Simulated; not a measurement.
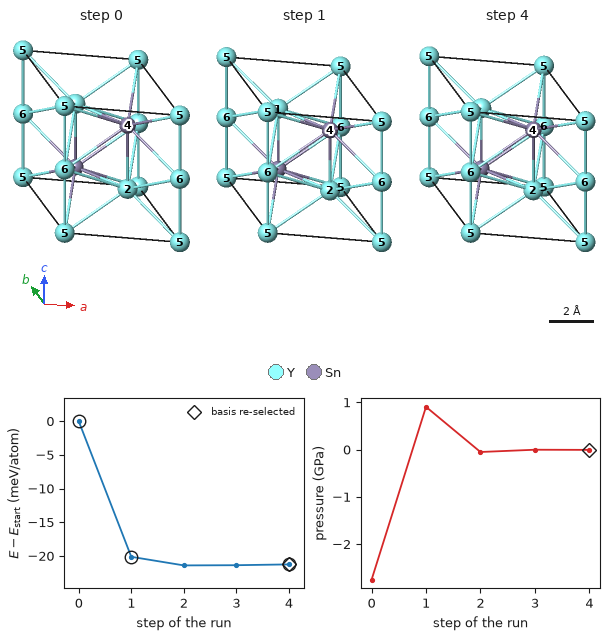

Frames of a relaxation of crystalline Y₂Sn (a generated structure, set up in P6_3/mmc), marked on the history of the run. A ball-and-stick model of the cell of the calculation, seen from a free direction.

Level of theory: DFT, PAW plane waves, r2SCAN. Settings: plane-wave cutoff 500 eV; k-point mesh 4 × 4 × 3; occupations tetrahedron; no spin polarisation; cell and atoms relaxed; at most 40 steps.

**What happens along the run?**

The atoms keep their places relative to the cell (all moves are under 0.005 Å). The volume changes by −5.2 %, with a = b 5.425 → 5.404 Å (−0.4 %), c 6.859 → 6.550 Å (−4.5 %). Some distances before and after: Y–Y 3.430 → 3.275 Å, Sn–Y 3.430 → 3.275 Å, Y–Y 3.571 → 3.523 Å, Sn–Y 3.571 → 3.523 Å. The space group stays P6_3/mmc (No. 194). The energy falls by 21.2 meV per atom in 3 accepted moves (4 points after the start). All forces vanish by symmetry, so only the cell relaxes. The pressure goes from −2.75 to 0.00 GPa. At 1 point the geometry stayed and the basis and grid were re-selected for the new cell (energy shift of 0.1 meV per atom at most each time). Cost: 39 s on 1 thread of AMD EPYC 7R13 Processor (Zen 3) (shared host), peak memory 0.87 GiB. Energy changes below include the shifts from bases selected anew. From step 0 to 1: volume −6.6 %, energy −20.1 meV per atom. From step 1 to 4: volume +1.5 %, energy −1.1 meV per atom.

| step | E − E(0), meV/atom | pressure, GPa | volume, Å³/atom | note |
| --- | --- | --- | --- | --- |
| 0 | 0.00 | -2.75 | 29.132 |  |
| 1 | -20.12 | 0.91 | 27.201 |  |
| 2 | -21.40 | -0.05 | 27.627 |  |
| 3 | -21.37 | 0.00 | 27.604 |  |
| 4 | -21.25 | 0.00 | 27.604 | same geometry, new basis |
